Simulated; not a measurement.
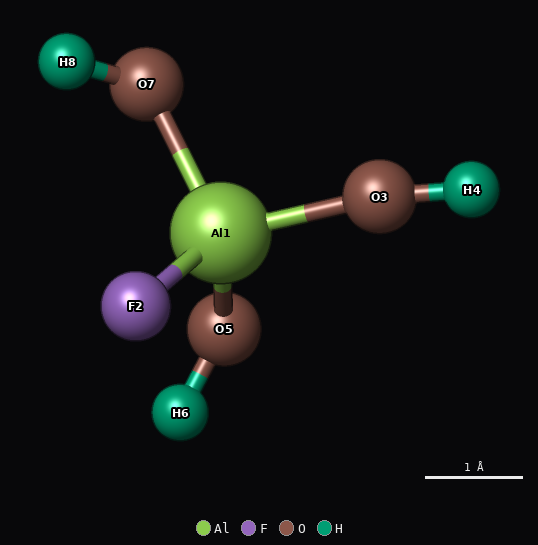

The structure as given in the input (ball-and-stick view, seen at a tilt; atoms are numbered from 1 in the order of the input). Sticks mark near contacts.

**Molecular dynamics, with input and output: AlH$_{3}$O$_{3}$F (part 1 of 5)**

The run: molecular dynamics of AlH$_{3}$O$_{3}$F, multiplicity 2. Method and program: UKS BLYP/def2-SVP.

It belongs to a series of runs on one base structure; here: dynamics from the highest image of the converged band. Figures and captions count atoms from 1; the log counts them from 0 in places.

### Input file
```yaml
crystal:
  periodic: [false, false, false]
  atoms:
    - { symbol: Al, position_ang: [-0.118501, -0.513023, 0.772306] }
    - { symbol: F, position_ang: [-0.732325, -2.010677, 1.25564] }
    - { symbol: O, position_ang: [1.368899, -0.548969, -0.112968] }
    - { symbol: H, position_ang: [2.102036, -0.557456, -0.736204] }
    - { symbol: O, position_ang: [-1.295714, 0.370688, -0.255999] }
    - { symbol: H, position_ang: [-2.135472, -0.095598, -0.449439] }
    - { symbol: O, position_ang: [0.159096, 0.562003, 2.180017] }
    - { symbol: H, position_ang: [-0.072221, 0.19333, 3.057347] }
magnetization:
  spin_polarized: true
  initial_magnetization: 1
basis:
  gaussian: { orbitals: def2-SVP }
hamiltonian:
  xc: blyp
md:
  timestep: 0.5
  n_steps: 200
  ensemble: nve
  temperature: 300.0
  initial_velocities: maxwell_boltzmann
  seed: 3230
```

Run on 4 threads of Arm Neoverse V1, 24 GiB of memory available, shared host.

Command:
```bash
dft run input.yaml --threads 4 --pin off --max-ram 5120MiB --backend cpu --events-out ev --progress --plain --runs-dir out
```

### Output
```
Engine: dft, aarch64-unknown-linux-gnu
Functional definition: BLYP
  parameter beta = 0.0042
  parameter a = 0.04918
  parameter b = 0.132
  parameter c = 0.2533
  parameter d = 0.349
  exchange = b88_x(beta = beta)
  correlation = lyp_c(a = a, b = b, c = c, d = d)
944 factors; their error is unknown
mean field evaluation 1: about -15483.9846 eV, gradient 6.3e1 eV
mean field evaluation 2: about -15438.7938 eV, gradient 1.2e2 eV
mean field evaluation 4: about -15495.7283 eV, gradient 1.8e1 eV
mean field evaluation 8: about -15497.3884 eV, gradient 8.8e-1 eV
mean field evaluation 16: about -15497.3513 eV, gradient 2.3e-3 eV
mean field evaluation 32: about -15497.1350 eV, gradient 6.3e0 eV
mean field -15497.35128972 eV, -569.5171554153 hartree, gradient 1.7e-5 eV, S^2 0.753043; 6 other end points of the search recorded, 0 dependent functions left out
the calculation of the forces begins
reference -15497.35160623 eV, -569.5171670467 hartree; 25, 24 occupied and 64, 65 virtual orbitals, 944 factors
md step     0: t =     0.00 fs  T =   300.0 K  F+E_penalty+E_count = -15497.35128972 eV  E_kin = 0.232668 eV  conserved = -15497.11862172 eV  (203 SCF iters)
these checks for a lower state are left out or cut short: starts, cluster_reference, orbital_swaps, neighbouring_geometries, increment
944 factors; their error is unknown
mean field evaluation 64: about -15497.3811 eV, gradient 3.4e-3 eV
mean field -15497.34065670 eV, -569.5167646588 hartree, gradient 1.7e-5 eV, S^2 0.753054; 1 other end points of the search recorded, 0 dependent functions left out
the calculation of the forces begins
reference -15497.34097412 eV, -569.5167763239 hartree; 25, 24 occupied and 64, 65 virtual orbitals, 944 factors
md step     1: t =     0.50 fs  T =   286.9 K  F+E_penalty+E_count = -15497.34065670 eV  E_kin = 0.222538 eV  conserved = -15497.11811881 eV  (104 SCF iters)
[... from here on the SCF iterations and repeated set-up lines of each step are left out, up to the last step ...]
md step     2: t =     1.00 fs  T =   254.3 K  F+E_penalty+E_count = -15497.31460269 eV  E_kin = 0.197240 eV  conserved = -15497.11736265 eV  (103 SCF iters)
md step     3: t =     1.50 fs  T =   216.3 K  F+E_penalty+E_count = -15497.28439631 eV  E_kin = 0.167731 eV  conserved = -15497.11666551 eV  (96 SCF iters)
md step     4: t =     2.00 fs  T =   186.5 K  F+E_penalty+E_count = -15497.26081922 eV  E_kin = 0.144611 eV  conserved = -15497.11620823 eV  (95 SCF iters)
md step     5: t =     2.50 fs  T =   174.1 K  F+E_penalty+E_count = -15497.25109127 eV  E_kin = 0.135024 eV  conserved = -15497.11606681 eV  (86 SCF iters)
md step     6: t =     3.00 fs  T =   182.1 K  F+E_penalty+E_count = -15497.25747835 eV  E_kin = 0.141227 eV  conserved = -15497.11625105 eV  (36 SCF iters)
md step     7: t =     3.50 fs  T =   206.7 K  F+E_penalty+E_count = -15497.27705912 eV  E_kin = 0.160332 eV  conserved = -15497.11672723 eV  (37 SCF iters)
md step     8: t =     4.00 fs  T =   238.4 K  F+E_penalty+E_count = -15497.30232667 eV  E_kin = 0.184915 eV  conserved = -15497.11741181 eV  (37 SCF iters)
md step     9: t =     4.50 fs  T =   263.8 K  F+E_penalty+E_count = -15497.32270542 eV  E_kin = 0.204571 eV  conserved = -15497.11813466 eV  (37 SCF iters)
md step    10: t =     5.00 fs  T =   269.3 K  F+E_penalty+E_count = -15497.32748078 eV  E_kin = 0.208882 eV  conserved = -15497.11859835 eV  (37 SCF iters)
md step    11: t =     5.50 fs  T =   247.7 K  F+E_penalty+E_count = -15497.31053938 eV  E_kin = 0.192104 eV  conserved = -15497.11843562 eV  (37 SCF iters)
md step    12: t =     6.00 fs  T =   204.0 K  F+E_penalty+E_count = -15497.27571470 eV  E_kin = 0.158224 eV  conserved = -15497.11749027 eV  (37 SCF iters)
md step    13: t =     6.50 fs  T =   157.6 K  F+E_penalty+E_count = -15497.23842991 eV  E_kin = 0.122229 eV  conserved = -15497.11620109 eV  (37 SCF iters)
md step    14: t =     7.00 fs  T =   132.8 K  F+E_penalty+E_count = -15497.21851489 eV  E_kin = 0.102996 eV  conserved = -15497.11551936 eV  (37 SCF iters)
md step    15: t =     7.50 fs  T =   142.0 K  F+E_penalty+E_count = -15497.22619682 eV  E_kin = 0.110154 eV  conserved = -15497.11604289 eV  (37 SCF iters)
md step    16: t =     8.00 fs  T =   175.7 K  F+E_penalty+E_count = -15497.25360858 eV  E_kin = 0.136283 eV  conserved = -15497.11732517 eV  (36 SCF iters)
md step    17: t =     8.50 fs  T =   209.9 K  F+E_penalty+E_count = -15497.28115445 eV  E_kin = 0.162774 eV  conserved = -15497.11838011 eV  (35 SCF iters)
md step    18: t =     9.00 fs  T =   223.4 K  F+E_penalty+E_count = -15497.29190820 eV  E_kin = 0.173272 eV  conserved = -15497.11863645 eV  (36 SCF iters)
md step    19: t =     9.50 fs  T =   209.5 K  F+E_penalty+E_count = -15497.28063883 eV  E_kin = 0.162455 eV  conserved = -15497.11818424 eV  (35 SCF iters)
md step    20: t =    10.00 fs  T =   175.1 K  F+E_penalty+E_count = -15497.25319550 eV  E_kin = 0.135778 eV  conserved = -15497.11741798 eV  (36 SCF iters)
md step    21: t =    10.50 fs  T =   134.3 K  F+E_penalty+E_count = -15497.22084438 eV  E_kin = 0.104151 eV  conserved = -15497.11669333 eV  (36 SCF iters)
md step    22: t =    11.00 fs  T =   101.2 K  F+E_penalty+E_count = -15497.19470906 eV  E_kin = 0.078498 eV  conserved = -15497.11621153 eV  (35 SCF iters)
md step    23: t =    11.50 fs  T =    85.5 K  F+E_penalty+E_count = -15497.18237704 eV  E_kin = 0.066333 eV  conserved = -15497.11604413 eV  (36 SCF iters)
md step    24: t =    12.00 fs  T =    90.7 K  F+E_penalty+E_count = -15497.18653720 eV  E_kin = 0.070346 eV  conserved = -15497.11619117 eV  (36 SCF iters)
md step    25: t =    12.50 fs  T =   113.8 K  F+E_penalty+E_count = -15497.20486445 eV  E_kin = 0.088244 eV  conserved = -15497.11662018 eV  (36 SCF iters)
md step    26: t =    13.00 fs  T =   146.1 K  F+E_penalty+E_count = -15497.23057910 eV  E_kin = 0.113313 eV  conserved = -15497.11726569 eV  (36 SCF iters)
md step    27: t =    13.50 fs  T =   175.0 K  F+E_penalty+E_count = -15497.25368090 eV  E_kin = 0.135696 eV  conserved = -15497.11798534 eV  (37 SCF iters)
md step    28: t =    14.00 fs  T =   186.9 K  F+E_penalty+E_count = -15497.26345613 eV  E_kin = 0.144951 eV  conserved = -15497.11850528 eV  (36 SCF iters)
md step    29: t =    14.50 fs  T =   173.3 K  F+E_penalty+E_count = -15497.25289236 eV  E_kin = 0.134440 eV  conserved = -15497.11845260 eV  (36 SCF iters)
md step    30: t =    15.00 fs  T =   137.4 K  F+E_penalty+E_count = -15497.22417286 eV  E_kin = 0.106561 eV  conserved = -15497.11761194 eV  (37 SCF iters)
md step    31: t =    15.50 fs  T =    96.6 K  F+E_penalty+E_count = -15497.19124191 eV  E_kin = 0.074910 eV  conserved = -15497.11633235 eV  (37 SCF iters)
md step    32: t =    16.00 fs  T =    75.2 K  F+E_penalty+E_count = -15497.17388926 eV  E_kin = 0.058347 eV  conserved = -15497.11554234 eV  (37 SCF iters)
md step    33: t =    16.50 fs  T =    87.7 K  F+E_penalty+E_count = -15497.18398631 eV  E_kin = 0.068047 eV  conserved = -15497.11593931 eV  (36 SCF iters)
md step    34: t =    17.00 fs  T =   126.8 K  F+E_penalty+E_count = -15497.21556332 eV  E_kin = 0.098377 eV  conserved = -15497.11718679 eV  (35 SCF iters)
md step    35: t =    17.50 fs  T =   169.3 K  F+E_penalty+E_count = -15497.24960427 eV  E_kin = 0.131308 eV  conserved = -15497.11829628 eV  (35 SCF iters)
md step    36: t =    18.00 fs  T =   193.1 K  F+E_penalty+E_count = -15497.26840075 eV  E_kin = 0.149774 eV  conserved = -15497.11862651 eV  (35 SCF iters)
md step    37: t =    18.50 fs  T =   190.0 K  F+E_penalty+E_count = -15497.26554571 eV  E_kin = 0.147320 eV  conserved = -15497.11822598 eV  (35 SCF iters)
md step    38: t =    19.00 fs  T =   165.7 K  F+E_penalty+E_count = -15497.24598076 eV  E_kin = 0.128491 eV  conserved = -15497.11748991 eV  (35 SCF iters)
md step    39: t =    19.50 fs  T =   133.6 K  F+E_penalty+E_count = -15497.22040196 eV  E_kin = 0.103620 eV  conserved = -15497.11678218 eV  (35 SCF iters)
md step    40: t =    20.00 fs  T =   107.4 K  F+E_penalty+E_count = -15497.19961427 eV  E_kin = 0.083313 eV  conserved = -15497.11630128 eV  (35 SCF iters)
md step    41: t =    20.50 fs  T =    96.8 K  F+E_penalty+E_count = -15497.19117569 eV  E_kin = 0.075064 eV  conserved = -15497.11611188 eV  (36 SCF iters)
md step    42: t =    21.00 fs  T =   105.6 K  F+E_penalty+E_count = -15497.19812365 eV  E_kin = 0.081909 eV  conserved = -15497.11621447 eV  (36 SCF iters)
md step    43: t =    21.50 fs  T =   131.8 K  F+E_penalty+E_count = -15497.21883401 eV  E_kin = 0.102245 eV  conserved = -15497.11658871 eV  (36 SCF iters)
md step    44: t =    22.00 fs  T =   167.9 K  F+E_penalty+E_count = -15497.24737788 eV  E_kin = 0.130188 eV  conserved = -15497.11718939 eV  (36 SCF iters)
md step    45: t =    22.50 fs  T =   201.8 K  F+E_penalty+E_count = -15497.27442560 eV  E_kin = 0.156528 eV  conserved = -15497.11789799 eV  (37 SCF iters)
md step    46: t =    23.00 fs  T =   220.4 K  F+E_penalty+E_count = -15497.28937583 eV  E_kin = 0.170914 eV  conserved = -15497.11846213 eV  (36 SCF iters)
md step    47: t =    23.50 fs  T =   214.0 K  F+E_penalty+E_count = -15497.28445948 eV  E_kin = 0.165948 eV  conserved = -15497.11851174 eV  (36 SCF iters)
md step    48: t =    24.00 fs  T =   183.7 K  F+E_penalty+E_count = -15497.26025524 eV  E_kin = 0.142468 eV  conserved = -15497.11778709 eV  (36 SCF iters)
md step    49: t =    24.50 fs  T =   145.0 K  F+E_penalty+E_count = -15497.22898789 eV  E_kin = 0.112443 eV  conserved = -15497.11654537 eV  (37 SCF iters)
md step    50: t =    25.00 fs  T =   121.6 K  F+E_penalty+E_count = -15497.20995976 eV  E_kin = 0.094302 eV  conserved = -15497.11565761 eV  (36 SCF iters)
md step    51: t =    25.50 fs  T =   129.8 K  F+E_penalty+E_count = -15497.21654406 eV  E_kin = 0.100652 eV  conserved = -15497.11589161 eV  (35 SCF iters)
md step    52: t =    26.00 fs  T =   165.3 K  F+E_penalty+E_count = -15497.24522232 eV  E_kin = 0.128176 eV  conserved = -15497.11704635 eV  (35 SCF iters)
md step    53: t =    26.50 fs  T =   206.6 K  F+E_penalty+E_count = -15497.27844404 eV  E_kin = 0.160262 eV  conserved = -15497.11818211 eV  (35 SCF iters)
md step    54: t =    27.00 fs  T =   231.6 K  F+E_penalty+E_count = -15497.29820234 eV  E_kin = 0.179599 eV  conserved = -15497.11860341 eV  (35 SCF iters)
md step    55: t =    27.50 fs  T =   230.1 K  F+E_penalty+E_count = -15497.29673138 eV  E_kin = 0.178439 eV  conserved = -15497.11829284 eV  (36 SCF iters)
md step    56: t =    28.00 fs  T =   206.2 K  F+E_penalty+E_count = -15497.27754860 eV  E_kin = 0.159936 eV  conserved = -15497.11761300 eV  (36 SCF iters)
md step    57: t =    28.50 fs  T =   172.1 K  F+E_penalty+E_count = -15497.25041968 eV  E_kin = 0.133500 eV  conserved = -15497.11691929 eV  (35 SCF iters)
md step    58: t =    29.00 fs  T =   141.2 K  F+E_penalty+E_count = -15497.22589262 eV  E_kin = 0.109481 eV  conserved = -15497.11641201 eV  (36 SCF iters)
md step    59: t =    29.50 fs  T =   123.5 K  F+E_penalty+E_count = -15497.21192901 eV  E_kin = 0.095764 eV  conserved = -15497.11616494 eV  (36 SCF iters)
md step    60: t =    30.00 fs  T =   124.2 K  F+E_penalty+E_count = -15497.21248180 eV  E_kin = 0.096288 eV  conserved = -15497.11619355 eV  (36 SCF iters)
md step    61: t =    30.50 fs  T =   142.6 K  F+E_penalty+E_count = -15497.22710140 eV  E_kin = 0.110605 eV  conserved = -15497.11649618 eV  (34 SCF iters)
md step    62: t =    31.00 fs  T =   172.7 K  F+E_penalty+E_count = -15497.25098730 eV  E_kin = 0.133941 eV  conserved = -15497.11704585 eV  (35 SCF iters)
md step    63: t =    31.50 fs  T =   203.5 K  F+E_penalty+E_count = -15497.27557624 eV  E_kin = 0.157831 eV  conserved = -15497.11774540 eV  (35 SCF iters)
md step    64: t =    32.00 fs  T =   221.7 K  F+E_penalty+E_count = -15497.29032503 eV  E_kin = 0.171959 eV  conserved = -15497.11836600 eV  (38 SCF iters)
md step    65: t =    32.50 fs  T =   216.5 K  F+E_penalty+E_count = -15497.28648059 eV  E_kin = 0.167936 eV  conserved = -15497.11854443 eV  (38 SCF iters)
md step    66: t =    33.00 fs  T =   186.5 K  F+E_penalty+E_count = -15497.26258094 eV  E_kin = 0.144611 eV  conserved = -15497.11796947 eV  (38 SCF iters)
md step    67: t =    33.50 fs  T =   144.2 K  F+E_penalty+E_count = -15497.22862946 eV  E_kin = 0.111855 eV  conserved = -15497.11677488 eV  (35 SCF iters)
md step    68: t =    34.00 fs  T =   112.9 K  F+E_penalty+E_count = -15497.20334048 eV  E_kin = 0.087599 eV  conserved = -15497.11574177 eV  (34 SCF iters)
md step    69: t =    34.50 fs  T =   111.7 K  F+E_penalty+E_count = -15497.20232288 eV  E_kin = 0.086594 eV  conserved = -15497.11572876 eV  (35 SCF iters)
md step    70: t =    35.00 fs  T =   140.5 K  F+E_penalty+E_count = -15497.22574760 eV  E_kin = 0.109004 eV  conserved = -15497.11674314 eV  (35 SCF iters)
md step    71: t =    35.50 fs  T =   180.9 K  F+E_penalty+E_count = -15497.25824149 eV  E_kin = 0.140308 eV  conserved = -15497.11793390 eV  (35 SCF iters)
md step    72: t =    36.00 fs  T =   209.6 K  F+E_penalty+E_count = -15497.28110876 eV  E_kin = 0.162592 eV  conserved = -15497.11851701 eV  (35 SCF iters)
md step    73: t =    36.50 fs  T =   213.8 K  F+E_penalty+E_count = -15497.28419642 eV  E_kin = 0.165845 eV  conserved = -15497.11835126 eV  (35 SCF iters)
md step    74: t =    37.00 fs  T =   194.7 K  F+E_penalty+E_count = -15497.26876486 eV  E_kin = 0.151024 eV  conserved = -15497.11774082 eV  (34 SCF iters)
md step    75: t =    37.50 fs  T =   163.0 K  F+E_penalty+E_count = -15497.24343104 eV  E_kin = 0.126389 eV  conserved = -15497.11704203 eV  (35 SCF iters)
md step    76: t =    38.00 fs  T =   131.9 K  F+E_penalty+E_count = -15497.21877258 eV  E_kin = 0.102292 eV  conserved = -15497.11648022 eV  (34 SCF iters)
md step    77: t =    38.50 fs  T =   112.7 K  F+E_penalty+E_count = -15497.20359930 eV  E_kin = 0.087442 eV  conserved = -15497.11615772 eV  (35 SCF iters)
md step    78: t =    39.00 fs  T =   112.1 K  F+E_penalty+E_count = -15497.20308975 eV  E_kin = 0.086978 eV  conserved = -15497.11611134 eV  (32 SCF iters)
md step    79: t =    39.50 fs  T =   131.1 K  F+E_penalty+E_count = -15497.21803856 eV  E_kin = 0.101686 eV  conserved = -15497.11635230 eV  (32 SCF iters)
md step    80: t =    40.00 fs  T =   164.8 K  F+E_penalty+E_count = -15497.24466154 eV  E_kin = 0.127797 eV  conserved = -15497.11686450 eV  (32 SCF iters)
md step    81: t =    40.50 fs  T =   203.0 K  F+E_penalty+E_count = -15497.27498167 eV  E_kin = 0.157416 eV  conserved = -15497.11756613 eV  (32 SCF iters)
md step    82: t =    41.00 fs  T =   232.2 K  F+E_penalty+E_count = -15497.29835899 eV  E_kin = 0.180109 eV  conserved = -15497.11825017 eV  (32 SCF iters)
md step    83: t =    41.50 fs  T =   240.3 K  F+E_penalty+E_count = -15497.30495240 eV  E_kin = 0.186388 eV  conserved = -15497.11856394 eV  (32 SCF iters)
md step    84: t =    42.00 fs  T =   223.1 K  F+E_penalty+E_count = -15497.29115222 eV  E_kin = 0.173001 eV  conserved = -15497.11815158 eV  (32 SCF iters)
md step    85: t =    42.50 fs  T =   190.2 K  F+E_penalty+E_count = -15497.26453749 eV  E_kin = 0.147512 eV  conserved = -15497.11702553 eV  (32 SCF iters)
md step    86: t =    43.00 fs  T =   163.8 K  F+E_penalty+E_count = -15497.24292344 eV  E_kin = 0.127059 eV  conserved = -15497.11586421 eV  (32 SCF iters)
md step    87: t =    43.50 fs  T =   165.4 K  F+E_penalty+E_count = -15497.24389766 eV  E_kin = 0.128291 eV  conserved = -15497.11560697 eV  (31 SCF iters)
md step    88: t =    44.00 fs  T =   199.5 K  F+E_penalty+E_count = -15497.27123567 eV  E_kin = 0.154751 eV  conserved = -15497.11648432 eV  (32 SCF iters)
md step    89: t =    44.50 fs  T =   250.0 K  F+E_penalty+E_count = -15497.31164804 eV  E_kin = 0.193899 eV  conserved = -15497.11774892 eV  (32 SCF iters)
md step    90: t =    45.00 fs  T =   292.6 K  F+E_penalty+E_count = -15497.34545991 eV  E_kin = 0.226943 eV  conserved = -15497.11851695 eV  (32 SCF iters)
md step    91: t =    45.50 fs  T =   311.1 K  F+E_penalty+E_count = -15497.35980066 eV  E_kin = 0.241296 eV  conserved = -15497.11850427 eV  (32 SCF iters)
md step    92: t =    46.00 fs  T =   303.8 K  F+E_penalty+E_count = -15497.35356990 eV  E_kin = 0.235615 eV  conserved = -15497.11795486 eV  (32 SCF iters)
md step    93: t =    46.50 fs  T =   280.0 K  F+E_penalty+E_count = -15497.33437631 eV  E_kin = 0.217136 eV  conserved = -15497.11724077 eV  (32 SCF iters)
md step    94: t =    47.00 fs  T =   253.2 K  F+E_penalty+E_count = -15497.31299851 eV  E_kin = 0.196372 eV  conserved = -15497.11662609 eV  (32 SCF iters)
md step    95: t =    47.50 fs  T =   235.8 K  F+E_penalty+E_count = -15497.29909247 eV  E_kin = 0.182849 eV  conserved = -15497.11624316 eV  (33 SCF iters)
md step    96: t =    48.00 fs  T =   235.6 K  F+E_penalty+E_count = -15497.29883789 eV  E_kin = 0.182693 eV  conserved = -15497.11614514 eV  (31 SCF iters)
md step    97: t =    48.50 fs  T =   254.7 K  F+E_penalty+E_count = -15497.31390244 eV  E_kin = 0.197554 eV  conserved = -15497.11634886 eV  (31 SCF iters)
md step    98: t =    49.00 fs  T =   289.2 K  F+E_penalty+E_count = -15497.34112439 eV  E_kin = 0.224283 eV  conserved = -15497.11684162 eV  (32 SCF iters)
md step    99: t =    49.50 fs  T =   329.1 K  F+E_penalty+E_count = -15497.37281977 eV  E_kin = 0.255270 eV  conserved = -15497.11755006 eV  (32 SCF iters)
md step   100: t =    50.00 fs  T =   360.9 K  F+E_penalty+E_count = -15497.39817645 eV  E_kin = 0.279895 eV  conserved = -15497.11828171 eV  (32 SCF iters)
md step   101: t =    50.50 fs  T =   371.1 K  F+E_penalty+E_count = -15497.40651989 eV  E_kin = 0.287828 eV  conserved = -15497.11869178 eV  (32 SCF iters)
md step   102: t =    51.00 fs  T =   353.7 K  F+E_penalty+E_count = -15497.39269604 eV  E_kin = 0.274300 eV  conserved = -15497.11839571 eV  (153 SCF iters)
md step   103: t =    51.50 fs  T =   316.2 K  F+E_penalty+E_count = -15497.36254394 eV  E_kin = 0.245220 eV  conserved = -15497.11732395 eV  (32 SCF iters)
md step   104: t =    52.00 fs  T =   279.9 K  F+E_penalty+E_count = -15497.33316910 eV  E_kin = 0.217089 eV  conserved = -15497.11607987 eV  (32 SCF iters)
md step   105: t =    52.50 fs  T =   268.0 K  F+E_penalty+E_count = -15497.32347285 eV  E_kin = 0.207823 eV  conserved = -15497.11565029 eV  (32 SCF iters)
md step   106: t =    53.00 fs  T =   288.1 K  F+E_penalty+E_count = -15497.33981532 eV  E_kin = 0.223400 eV  conserved = -15497.11641490 eV  (31 SCF iters)
md step   107: t =    53.50 fs  T =   326.1 K  F+E_penalty+E_count = -15497.37063678 eV  E_kin = 0.252935 eV  conserved = -15497.11770225 eV  (32 SCF iters)
md step   108: t =    54.00 fs  T =   357.8 K  F+E_penalty+E_count = -15497.39602985 eV  E_kin = 0.277470 eV  conserved = -15497.11856007 eV  (32 SCF iters)
md step   109: t =    54.50 fs  T =   365.2 K  F+E_penalty+E_count = -15497.40181745 eV  E_kin = 0.283209 eV  conserved = -15497.11860802 eV  (32 SCF iters)
md step   110: t =    55.00 fs  T =   345.4 K  F+E_penalty+E_count = -15497.38590524 eV  E_kin = 0.267846 eV  conserved = -15497.11805973 eV  (32 SCF iters)
```

The BLYP/def2-SVP dynamics run behind this (8 atoms in its input) took 4.7 min of wall time on 4 threads of Arm Neoverse V1. The machine was shared, so the time is rough. The program was a development build.
